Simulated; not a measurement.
# CH₃ on Ta(110): the two faces of one slab

A Ta(110) slab of 4 atomic planes with 0.25 of a monolayer of CH₃ on its upper face alone (a = 2.867 Å and b = 2.867 Å in the plane at 109.5° for the 1 × 1 cell; the run's own cell, to which the k-points belong, is 2 × 2). Each panel weighs the states by their share in the outer region on that side and the vacuum beyond, unfolded onto the zone of the 1 × 1 surface cell. Computed with PBE (a plane-wave cutoff of 420 eV and 8 × 8 × 1 k-points). Zero is the Fermi level.

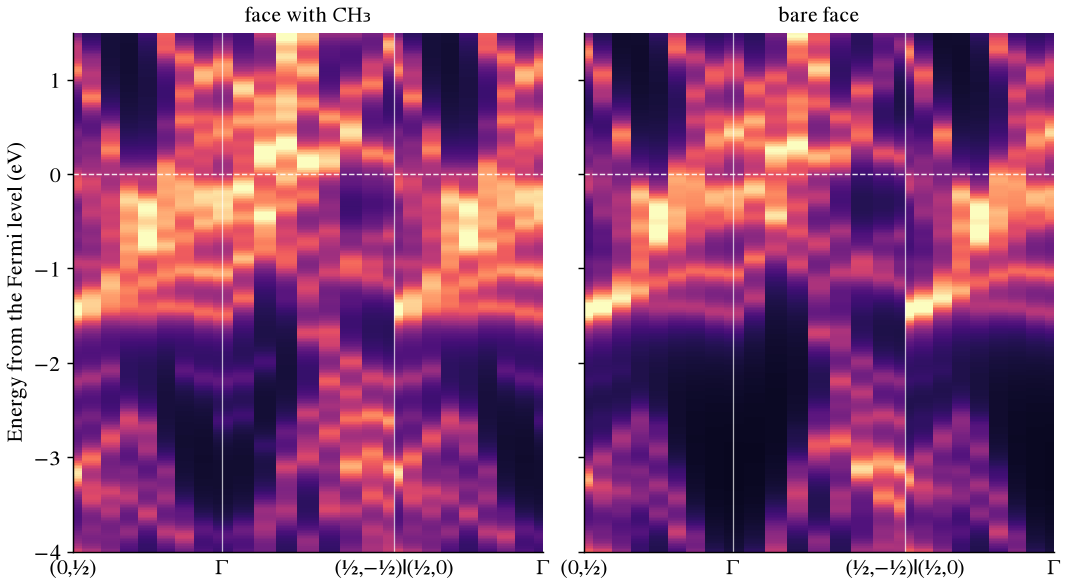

Some levels keep to one side. These, for example, have over 60 % of the weight in the outer layers of one face and under 10 % in those of the other:

| held by | point | energy (eV) | share there (%) | share at the other face (%) |
| --- | --- | --- | --- | --- |
| bare face | (0,½) | 1.26 | 79 | 4 |
| bare face | (0,½) | 1.31 | 74 | 7 |

The region with CH₃ holds one atomic plane of Ta and that of the other face two, so Ta's own bands carry less weight in the former. For comparison, half of the levels shown have more than 26 % of their weight in the outer layers with CH₃ and more than 43 % in those of the other face. In so thin a slab bulk bands appear as separate lines too, which reach both faces. Empty levels, the lowest ones included, can lie mostly in the vacuum beyond the atoms, which counts to the nearer face. For this picture levels are drawn 200 meV wide (full width at half height); bright means much weight. Labels in brackets are fractions of the surface cell's reciprocal vectors. Each panel has its own colour scale. Spin–orbit coupling is left out; with Ta it would split and shift some states.

Run time: 42 s on 8 threads of AMD EPYC 9B45 (Zen 5), shared host (SCF, states at listed k-points and DOS, PBE, Ta16H3C, 20 atoms, k-mesh 8×8×1, cutoff 420 eV).
